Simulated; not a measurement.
## Run report: SiH3O4 (charge −1), molecular dynamics (part 5 of 6)

The same run, continued: SiH3O4, charge −1; RKS PBE/STO-3G. It belongs to a series of runs on one base structure; here: dynamics from the last frame of an earlier run.

Geometry of the input (Å):
```
O  -1.4684  0.2786  1.1006
Si -0.2016  0.0008  0.1619
O  1.3997  0.0065  0.9952
O  -0.0153  1.1795  -1.2064
O  0.2079  -1.4218  -0.8505
H  1.1439  0.5564  1.8423
H  0.6963  0.6374  -1.7380
H  -0.7347  -1.6108  -1.2560
```

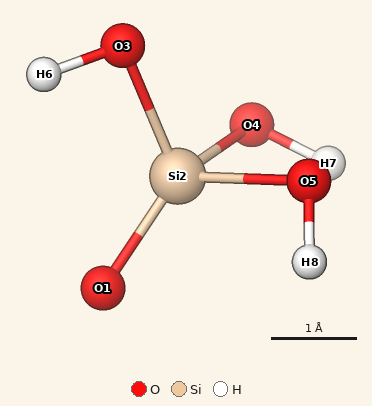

**Figure 1.** The geometry at step 310 of the log (ball-and-stick view, seen at a tilt; atoms are numbered from 1 in the order of the input).

Trajectory as extended XYZ, continued
```
8
Properties=species:S:1:pos:R:3:forces:R:3 step=243 time_fs=121.5 energy=-15892.44259 temperature=231.3
O    -1.7406    0.0159    0.8233   -0.3593  -0.2430   0.3704
Si   -0.2967   -0.1015    0.1847    0.3961   0.6685   0.1247
O     1.1611    0.1503    1.2756   -0.6090  -0.2998   0.4310
O     0.1882    1.1487   -0.9916    0.2628  -0.5103  -0.8547
O     0.1445   -1.4033   -0.9822    0.1483  -0.6300  -0.0519
H     0.6636    0.3755    2.1861    0.2065  -0.2278  -0.6228
H     0.5105    0.4649   -1.7378   -0.2460   0.5876   0.3719
H    -0.5472   -2.1911   -0.8637    0.2006   0.6549   0.2315
8
Properties=species:S:1:pos:R:3:forces:R:3 step=247 time_fs=123.5 energy=-15892.46150 temperature=261.1
O    -1.7542   -0.0025    0.8226    0.0134  -0.2264   0.2566
Si   -0.2966   -0.0968    0.1907    0.1443   0.3983   0.0269
O     1.1648    0.1445    1.2772   -0.5370  -0.4325  -0.1469
O     0.1901    1.1382   -0.9921    0.0439  -0.0371  -0.4283
O     0.1390   -1.4029   -0.9842    0.8043   0.2358  -0.0912
H     0.6373    0.3422    2.1559    0.0510  -0.0387   0.1305
H     0.4681    0.4518   -1.7294   -0.0283   0.1798  -0.1122
H    -0.5384   -2.1732   -0.8836   -0.4916  -0.0793   0.3645
8
Properties=species:S:1:pos:R:3:forces:R:3 step=252 time_fs=126.0 energy=-15892.44660 temperature=240.5
O    -1.7725   -0.0267    0.8225    0.4566  -0.1898   0.1242
Si   -0.2983   -0.0918    0.1993   -0.1555   0.1683  -0.1865
O     1.1683    0.1358    1.2750   -0.5154  -0.4750  -0.4873
O     0.1915    1.1263   -0.9941   -0.1397   0.5435   0.0503
O     0.1341   -1.3958   -0.9883    0.8476   0.3569  -0.0367
H     0.6119    0.2979    2.1296   -0.0196   0.0781   0.7086
H     0.4160    0.4485   -1.7356    0.1145  -0.2983  -0.5412
H    -0.5489   -2.1590   -0.8991   -0.5885  -0.1838   0.3685
8
Properties=species:S:1:pos:R:3:forces:R:3 step=256 time_fs=128.0 energy=-15892.45024 temperature=222.3
O    -1.7881   -0.0460    0.8217    0.8332  -0.1562   0.0015
Si   -0.3006   -0.0875    0.2040   -0.5152   0.0174  -0.2390
O     1.1688    0.1262    1.2704   -0.9413  -0.3252   0.1609
O     0.1900    1.1209   -0.9933   -0.0474   0.4807  -0.2586
O     0.1331   -1.3883   -0.9913    0.2139  -0.3092   0.0791
H     0.5861    0.2694    2.1302    0.4431  -0.0089   0.2424
H     0.3778    0.4405   -1.7541    0.0167  -0.0993  -0.2275
H    -0.5753   -2.1547   -0.8965   -0.0029   0.4007   0.2412
8
Properties=species:S:1:pos:R:3:forces:R:3 step=261 time_fs=130.5 energy=-15892.42772 temperature=201.3
O    -1.8053   -0.0684    0.8178    1.2341  -0.1246  -0.1170
Si   -0.3018   -0.0835    0.2092   -0.8764  -0.0778  -0.4185
O     1.1645    0.1173    1.2647   -1.1090  -0.2459   0.5249
O     0.1871    1.1176   -0.9937    0.0627   0.1683  -0.8561
O     0.1353   -1.3808   -0.9956   -0.3508  -0.7284   0.3187
H     0.5615    0.2316    2.1235    0.7075  -0.0190   0.1203
H     0.3303    0.4281   -1.7821   -0.1048   0.3650   0.4054
H    -0.6076   -2.1296   -0.8696    0.4366   0.6625   0.0222
8
Properties=species:S:1:pos:R:3:forces:R:3 step=265 time_fs=132.5 energy=-15892.43931 temperature=220.0
O    -1.8150   -0.0855    0.8137    1.3534  -0.0974  -0.1496
Si   -0.3046   -0.0794    0.2129   -0.8952  -0.0872  -0.6631
O     1.1570    0.1082    1.2606   -0.7368  -0.2410   0.2229
O     0.1870    1.1172   -0.9978    0.0395   0.0757  -1.0444
O     0.1370   -1.3766   -0.9973   -0.1403  -0.2951   0.4750
H     0.5755    0.2065    2.1212    0.4279   0.0232   0.4990
H     0.2887    0.4285   -1.8053   -0.1162   0.5341   0.7293
H    -0.6274   -2.0759   -0.8479    0.0677   0.0877  -0.0691
8
Properties=species:S:1:pos:R:3:forces:R:3 step=270 time_fs=135.0 energy=-15892.46157 temperature=203.5
O    -1.8197   -0.1045    0.8099    1.2335  -0.0769  -0.1148
Si   -0.3101   -0.0764    0.2172   -0.6247   0.0925  -0.9448
O     1.1478    0.0986    1.2554   -0.5357  -0.1613   0.3718
O     0.1897    1.1183   -1.0060   -0.1476   0.7198  -0.0379
O     0.1425   -1.3711   -0.9961    0.1350   0.1445   0.5910
H     0.6067    0.1871    2.1440    0.3462  -0.0102   0.3114
H     0.2299    0.4555   -1.8054    0.0023  -0.1542  -0.0316
H    -0.6511   -2.0069   -0.8282   -0.4089  -0.5542  -0.1450
8
Properties=species:S:1:pos:R:3:forces:R:3 step=274 time_fs=137.0 energy=-15892.44434 temperature=155.5
O    -1.8207   -0.1189    0.8075    1.0510  -0.0591  -0.0598
Si   -0.3147   -0.0758    0.2203   -0.4201   0.2401  -1.1466
O     1.1393    0.0912    1.2517   -0.3571  -0.0894   0.5614
O     0.1911    1.1187   -1.0134   -0.1952   1.5321   1.2321
O     0.1466   -1.3659   -0.9959   -0.4601  -0.2762   0.7472
H     0.6375    0.1768    2.1671    0.2829  -0.0460   0.0422
H     0.1853    0.4900   -1.8033    0.0015  -1.0354  -1.0662
H    -0.6816   -1.9803   -0.8249    0.0972  -0.2661  -0.3104
8
Properties=species:S:1:pos:R:3:forces:R:3 step=279 time_fs=139.5 energy=-15892.46652 temperature=217.9
O    -1.8146   -0.1361    0.8043    0.5748  -0.0482   0.0955
Si   -0.3214   -0.0742    0.2203    0.0316   0.3142  -1.2397
O     1.1293    0.0794    1.2481    0.1211  -0.0650   0.1647
O     0.1949    1.1247   -1.0175   -0.2064   0.9102   0.5817
O     0.1509   -1.3591   -0.9956   -1.0628  -0.7286   0.8031
H     0.6935    0.1463    2.1867   -0.1177  -0.0409   0.2501
H     0.1341    0.4981   -1.8343   -0.0027  -0.4429  -0.2409
H    -0.7081   -1.9661   -0.8393    0.6621   0.1013  -0.4146
8
Properties=species:S:1:pos:R:3:forces:R:3 step=283 time_fs=141.5 energy=-15892.46457 temperature=241.5
O    -1.8076   -0.1500    0.8030    0.1267  -0.0402   0.2396
Si   -0.3277   -0.0710    0.2176    0.4078   0.3062  -1.2556
O     1.1225    0.0664    1.2443    0.2119   0.0053   0.5094
O     0.1983    1.1308   -1.0239   -0.3579  -0.0136  -0.4854
O     0.1513   -1.3553   -0.9931   -0.6922  -0.4879   0.6574
H     0.7343    0.1135    2.2157   -0.1428  -0.0784  -0.2724
H     0.0956    0.4817   -1.8668    0.1491   0.4332   0.9165
H    -0.6998   -1.9585   -0.8595    0.2974  -0.1246  -0.3095
8
Properties=species:S:1:pos:R:3:forces:R:3 step=288 time_fs=144.0 energy=-15892.45747 temperature=220.1
O    -1.7982   -0.1659    0.8008   -0.3271  -0.0163   0.3889
Si   -0.3321   -0.0653    0.2122    0.6567   0.2553  -1.2567
O     1.1149    0.0509    1.2396    0.4104   0.0593   0.7579
O     0.2022    1.1389   -1.0362   -0.4489  -0.1059  -0.1498
O     0.1503   -1.3503   -0.9875    0.1267   0.0019   0.3408
H     0.7763    0.0725    2.2389   -0.2458  -0.0847  -0.6958
H     0.0466    0.4902   -1.8640    0.2316   0.3467   0.6635
H    -0.6649   -1.9764   -0.8993   -0.4036  -0.4562  -0.0488
8
Properties=species:S:1:pos:R:3:forces:R:3 step=292 time_fs=146.0 energy=-15892.44024 temperature=242.1
O    -1.7898   -0.1785    0.7996   -0.6309   0.0154   0.4969
Si   -0.3341   -0.0598    0.2065    0.8044   0.2401  -1.1881
O     1.1110    0.0367    1.2365    0.6692   0.0805   0.2235
O     0.2030    1.1447   -1.0483   -0.2221   0.7597   1.4033
O     0.1462   -1.3448   -0.9821    0.1912  -0.1507   0.0747
H     0.7992    0.0378    2.2317   -0.4960  -0.0687  -0.2772
H     0.0212    0.5185   -1.8324   -0.0139  -0.7020  -0.8506
H    -0.6497   -2.0060   -0.9375   -0.3018  -0.1743   0.1175
8
Properties=species:S:1:pos:R:3:forces:R:3 step=297 time_fs=148.5 energy=-15892.40949 temperature=243.7
O    -1.7819   -0.1886    0.7962   -0.7954   0.0613   0.5535
Si   -0.3348   -0.0514    0.1949    0.7582   0.1618  -0.9261
O     1.1074    0.0165    1.2315    0.8798   0.1316  -0.4931
O     0.2040    1.1544   -1.0567   -0.1413   0.8478   1.6663
O     0.1422   -1.3393   -0.9747   -0.1459  -0.7709  -0.2900
H     0.7982   -0.0058    2.2103   -0.7200  -0.0686   0.3810
H     0.0021    0.5304   -1.8287   -0.0655  -0.8693  -1.1777
H    -0.6510   -2.0345   -0.9831    0.2300   0.5064   0.2862
8
Properties=species:S:1:pos:R:3:forces:R:3 step=301 time_fs=150.5 energy=-15892.45070 temperature=257.4
O    -1.7785   -0.1942    0.7950   -0.6340   0.1097   0.4776
Si   -0.3330   -0.0428    0.1827    0.4019  -0.0554  -0.6639
O     1.1055    0.0010    1.2271    0.7074   0.1670  -0.0054
O     0.2019    1.1650   -1.0577   -0.4375  -0.2123   0.0434
O     0.1386   -1.3387   -0.9704    0.1659  -0.6246  -0.4613
H     0.7659   -0.0525    2.2059   -0.5066  -0.0476  -0.0573
H    -0.0117    0.5180   -1.8664    0.3173   0.2882   0.3299
H    -0.6490   -2.0282   -1.0007   -0.0145   0.3751   0.3368
8
Properties=species:S:1:pos:R:3:forces:R:3 step=306 time_fs=153.0 energy=-15892.46438 temperature=278.4
O    -1.7761   -0.1989    0.7945   -0.3277   0.1692   0.3245
Si   -0.3309   -0.0307    0.1663    0.1075  -0.3599  -0.4115
O     1.1035   -0.0157    1.2250    0.1777   0.1493   0.7221
O     0.2010    1.1756   -1.0552   -0.5031  -0.5588  -0.9407
O     0.1402   -1.3412   -0.9668    0.7624  -0.0227  -0.4427
H     0.6855   -0.1068    2.1896   -0.0106   0.0270  -0.6117
H    -0.0011    0.5200   -1.8950    0.4717   0.8343   1.1160
H    -0.6531   -1.9911   -0.9938   -0.6778  -0.2385   0.2441
8
Properties=species:S:1:pos:R:3:forces:R:3 step=310 time_fs=155.0 energy=-15892.52851 temperature=343.8
O    -1.7751   -0.2014    0.7970    0.0120   0.2246   0.1483
Si   -0.3284   -0.0208    0.1539   -0.0431  -0.4619  -0.0979
O     1.1032   -0.0282    1.2268   -0.0907   0.1902   0.4567
O     0.2007    1.1831   -1.0557   -0.2389   0.2579  -0.0249
O     0.1462   -1.3438   -0.9645    0.0881  -0.4254  -0.4370
H     0.6187   -0.1420    2.1497    0.1248   0.0115  -0.1940
H     0.0297    0.5411   -1.8645    0.2350   0.0852  -0.0091
H    -0.6894   -1.9655   -0.9815   -0.0871   0.1180   0.1578
8
Properties=species:S:1:pos:R:3:forces:R:3 step=315 time_fs=157.5 energy=-15892.46317 temperature=329.8
O    -1.7718   -0.2032    0.7981    0.3457   0.2763  -0.0390
Si   -0.3247   -0.0083    0.1375    0.0365  -0.5540   0.2735
O     1.1067   -0.0434    1.2326   -0.2009   0.3412  -0.4214
O     0.1996    1.1950   -1.0574    0.0090   1.4399   1.3047
O     0.1550   -1.3489   -0.9658   -1.0715  -0.8973  -0.3250
H     0.5478   -0.1922    2.0837   -0.0450  -0.1229   0.8157
H     0.0772    0.5642   -1.8296    0.0175  -1.0312  -1.5845
H    -0.7452   -1.9278   -0.9537    0.9087   0.5480  -0.0239
8
Properties=species:S:1:pos:R:3:forces:R:3 step=319 time_fs=159.5 energy=-15892.48567 temperature=329.8
O    -1.7696   -0.2041    0.7989    0.7069   0.3185  -0.2305
Si   -0.3187   -0.0009    0.1241   -0.1252  -0.7052   0.5588
O     1.1106   -0.0550    1.2373   -0.6646   0.3103  -0.1850
O     0.1973    1.2087   -1.0587   -0.1103   0.5341  -0.1109
O     0.1596   -1.3551   -0.9693   -0.8943  -0.4955  -0.2194
H     0.5003   -0.2398    2.0577    0.2821  -0.0870   0.6126
H     0.1200    0.5480   -1.8578    0.1945  -0.0408  -0.2747
H    -0.7570   -1.8852   -0.9405    0.6109   0.1655  -0.1509
8
Properties=species:S:1:pos:R:3:forces:R:3 step=324 time_fs=162.0 energy=-15892.40292 temperature=265.8
O    -1.7604   -0.2050    0.7961    0.8913   0.3384  -0.3746
Si   -0.3106    0.0059    0.1058   -0.1813  -0.8164   1.0684
O     1.1124   -0.0673    1.2434   -1.3682   0.1301   0.4791
O     0.1918    1.2265   -1.0581   -0.0248  -0.5393  -1.7804
O     0.1608   -1.3620   -0.9725    0.0188   0.2555  -0.1822
H     0.4606   -0.2896    2.0567    0.8906   0.1162  -0.1640
H     0.1742    0.5222   -1.8951    0.2008   1.1441   1.2380
H    -0.7644   -1.8127   -0.9338   -0.4272  -0.6287  -0.2843
8
Properties=species:S:1:pos:R:3:forces:R:3 step=328 time_fs=164.0 energy=-15892.42700 temperature=319.7
O    -1.7496   -0.2050    0.7925    0.8716   0.3513  -0.4380
Si   -0.3050    0.0091    0.0910   -0.1050  -0.8053   1.4563
O     1.1115   -0.0768    1.2481   -1.0380   0.2790  -0.0829
O     0.1882    1.2386   -1.0623    0.1078  -0.1486  -1.3413
O     0.1625   -1.3658   -0.9750   -0.3077   0.1530  -0.1825
H     0.4719   -0.3110    2.0487    0.4965   0.0132   0.1940
H     0.2267    0.5499   -1.8857    0.1098   0.7648   0.7666
H    -0.7920   -1.7703   -0.9395   -0.1350  -0.6075  -0.3722
8
Properties=species:S:1:pos:R:3:forces:R:3 step=333 time_fs=166.5 energy=-15892.40206 temperature=328.6
O    -1.7338   -0.2043    0.7887    0.6994   0.3799  -0.4735
Si   -0.3006    0.0138    0.0720   -0.0027  -0.9072   1.9302
O     1.1091   -0.0887    1.2536   -0.1999   0.6292  -1.2208
O     0.1843    1.2513   -1.0697   -0.0026   1.3624   0.5760
O     0.1636   -1.3722   -0.9786   -1.5383  -0.3492  -0.2446
H     0.5219   -0.3408    2.0529   -0.3883  -0.2412   0.9037
H     0.3051    0.6175   -1.8517    0.2661  -0.7655  -1.1066
H    -0.8414   -1.7502   -0.9650    1.1664  -0.1084  -0.3644
8
Properties=species:S:1:pos:R:3:forces:R:3 step=337 time_fs=168.5 energy=-15892.43110 temperature=340.1
O    -1.7217   -0.2026    0.7879    0.5809   0.4110  -0.5044
Si   -0.2977    0.0179    0.0574   -0.0821  -1.0946   2.1905
O     1.1071   -0.0957    1.2537   -0.3900   0.4565  -0.6171
O     0.1822    1.2652   -1.0759    0.0368   1.1752   0.3470
O     0.1642   -1.3780   -0.9817   -1.1107  -0.1604  -0.2994
H     0.5518   -0.3745    2.0915   -0.1135   0.0133  -0.0096
H     0.3807    0.6414   -1.8584    0.2505  -0.6055  -0.8024
H    -0.8324   -1.7477   -0.9923    0.8283  -0.1955  -0.3046
8
Properties=species:S:1:pos:R:3:forces:R:3 step=342 time_fs=171.0 energy=-15892.40126 temperature=333.2
O    -1.7033   -0.2023    0.7869    0.2216   0.4254  -0.4044
Si   -0.2954    0.0224    0.0442   -0.0138  -1.3288   2.0936
O     1.1023   -0.1026    1.2512   -0.5943   0.1490   0.3338
O     0.1793    1.2860   -1.0856    0.5687  -0.1167  -1.1436
O     0.1649   -1.3844   -0.9858    0.8060   0.6395  -0.2449
H     0.5766   -0.4146    2.1357    0.2589   0.3967  -1.1926
H     0.4764    0.6431   -1.8898   -0.3016   0.5737   0.8376
H    -0.7794   -1.7604   -1.0372   -0.9456  -0.7387  -0.2794
8
Properties=species:S:1:pos:R:3:forces:R:3 step=346 time_fs=173.0 energy=-15892.38972 temperature=338.5
O    -1.6844   -0.2058    0.7864   -0.2349   0.4214  -0.2138
Si   -0.2931    0.0242    0.0373    0.1760  -1.4043   1.7648
O     1.0983   -0.1073    1.2483   -0.2545   0.1952   0.1971
O     0.1780    1.2993   -1.0975    0.6780  -0.3403  -1.0854
O     0.1649   -1.3881   -0.9902    0.9965   0.6312  -0.2794
H     0.6047   -0.4404    2.1394    0.0399   0.3966  -1.1963
H     0.5441    0.6664   -1.8882   -0.4634   0.6223   0.9751
H    -0.7626   -1.7976   -1.0847   -0.9375  -0.5223  -0.1620
8
Properties=species:S:1:pos:R:3:forces:R:3 step=351 time_fs=175.5 energy=-15892.38640 temperature=366.7
O    -1.6596   -0.2124    0.7857   -0.9249   0.3783   0.1188
Si   -0.2910    0.0229    0.0310    0.6327  -1.2237   1.1296
O     1.0932   -0.1121    1.2415    0.5604   0.6652  -1.0025
O     0.1788    1.3144   -1.1158   -0.0035   0.3215   0.4415
O     0.1688   -1.3927   -0.9989   -0.6126  -0.4074  -0.6344
H     0.6356   -0.4629    2.1019   -0.6754  -0.0408  -0.0939
H     0.6134    0.7264   -1.8472    0.1054  -0.3674  -0.2252
H    -0.7784   -1.8719   -1.1384    0.9178   0.6744   0.2661
8
Properties=species:S:1:pos:R:3:forces:R:3 step=355 time_fs=177.5 energy=-15892.28931 temperature=279.5
O    -1.6422   -0.2160    0.7806   -1.6331   0.2883   0.5009
Si   -0.2908    0.0203    0.0286    1.2670  -0.9957   0.4166
O     1.0900   -0.1130    1.2332    1.1242   1.1094  -1.9664
O     0.1777    1.3264   -1.1305   -0.5637   0.5626   1.3053
O     0.1732   -1.3972   -1.0058   -0.8766  -0.6905  -0.7442
H     0.6449   -0.4807    2.0619   -1.1852  -0.4872   0.8973
H     0.6671    0.7552   -1.8113    0.5782  -0.8799  -0.8664
H    -0.7676   -1.9156   -1.1708    1.2892   1.0930   0.4569
8
Properties=species:S:1:pos:R:3:forces:R:3 step=360 time_fs=180.0 energy=-15892.34655 temperature=314.7
O    -1.6286   -0.2229    0.7760   -2.1479   0.1849   0.7980
Si   -0.2888    0.0151    0.0265    1.6674  -0.8929  -0.5001
O     1.0879   -0.1068    1.2166    0.4449   0.4423  -0.4061
O     0.1735    1.3415   -1.1440    0.1277  -0.5561   0.4628
O     0.1757   -1.4048   -1.0184    1.2558   0.6763  -0.2331
H     0.6083   -0.5365    2.0407   -0.3077   0.1281  -0.3763
H     0.7394    0.7485   -1.7998   -0.1753   0.0213   0.1178
H    -0.6948   -1.9184   -1.1842   -0.8650  -0.0041   0.1370
8
Properties=species:S:1:pos:R:3:forces:R:3 step=364 time_fs=182.0 energy=-15892.28224 temperature=258.3
O    -1.6254   -0.2290    0.7738   -2.0406   0.1571   0.7694
Si   -0.2831    0.0100    0.0251    1.5082  -0.7661  -0.9500
O     1.0893   -0.1009    1.2032   -0.0983  -0.1132   0.5594
O     0.1696    1.3525   -1.1530    0.5864  -1.2399   0.0995
O     0.1819   -1.4122   -1.0277    2.5077   1.5976   0.1278
H     0.5679   -0.5832    2.0081    0.3750   0.6079  -1.0325
H     0.7871    0.7417   -1.7822   -0.6465   0.5572   0.5379
H    -0.6642   -1.9109   -1.1799   -2.1918  -0.8006  -0.1115
8
Properties=species:S:1:pos:R:3:forces:R:3 step=369 time_fs=184.5 energy=-15892.37736 temperature=328.8
O    -1.6269   -0.2333    0.7757   -1.4980   0.1571   0.5347
Si   -0.2737    0.0018    0.0233    0.9092  -0.2665  -1.1988
O     1.0905   -0.0930    1.1890    0.0578   0.0690   0.1017
O     0.1690    1.3657   -1.1625    0.0941  -1.1735   0.7784
O     0.1983   -1.4172   -1.0413    0.1378   0.2579  -0.2061
H     0.5260   -0.6056    1.9140    0.3111   0.2493  -0.1279
H     0.8080    0.7493   -1.7265   -0.1316   0.2539  -0.1001
H    -0.7080   -1.9307   -1.1746    0.1195   0.4528   0.2181
8
Properties=species:S:1:pos:R:3:forces:R:3 step=373 time_fs=186.5 energy=-15892.32344 temperature=274.4
O    -1.6321   -0.2335    0.7816   -0.7574   0.1981   0.1513
Si   -0.2657   -0.0006    0.0180    0.2309  -0.0201  -1.1045
O     1.0927   -0.0859    1.1790    0.4401   0.4692  -0.5146
O     0.1682    1.3745   -1.1673   -0.5549  -0.7642   1.3942
O     0.2137   -1.4205   -1.0542   -1.1940  -0.2642  -0.2144
H     0.5106   -0.6176    1.8402   -0.0381  -0.2841   0.7829
H     0.8072    0.7643   -1.6930    0.5531  -0.2516  -0.7378
H    -0.7434   -1.9227   -1.1622    1.3203   0.9168   0.2429
8
Properties=species:S:1:pos:R:3:forces:R:3 step=378 time_fs=189.0 energy=-15892.34766 temperature=265.5
O    -1.6412   -0.2330    0.7900    0.1758   0.2673  -0.3807
Si   -0.2565   -0.0008    0.0090   -0.5393  -0.0398  -0.7741
O     1.0975   -0.0755    1.1659    0.2860   0.2918  -0.2672
O     0.1660    1.3801   -1.1661   -0.2069  -1.0337   1.0457
O     0.2292   -1.4231   -1.0686   -0.6626   0.4172   0.1356
H     0.5051   -0.6455    1.7941    0.1867  -0.1865   0.7618
H     0.8386    0.7759   -1.6802    0.2311   0.0981  -0.4690
H    -0.7308   -1.8632   -1.1319    0.5292   0.1856  -0.0521
```

Cost: the PBE/STO-3G dynamics run behind this (8 atoms in its input) needed 7.5 min (wall time) on one thread of Arm Neoverse V1, with a peak memory of 0.077 GiB. Launch command: `dft run input.yaml --threads 1 --pin off --max-ram 2048MiB --backend cpu --events-out ev --progress --plain --runs-dir out`. The host was shared, and the program was a development build.
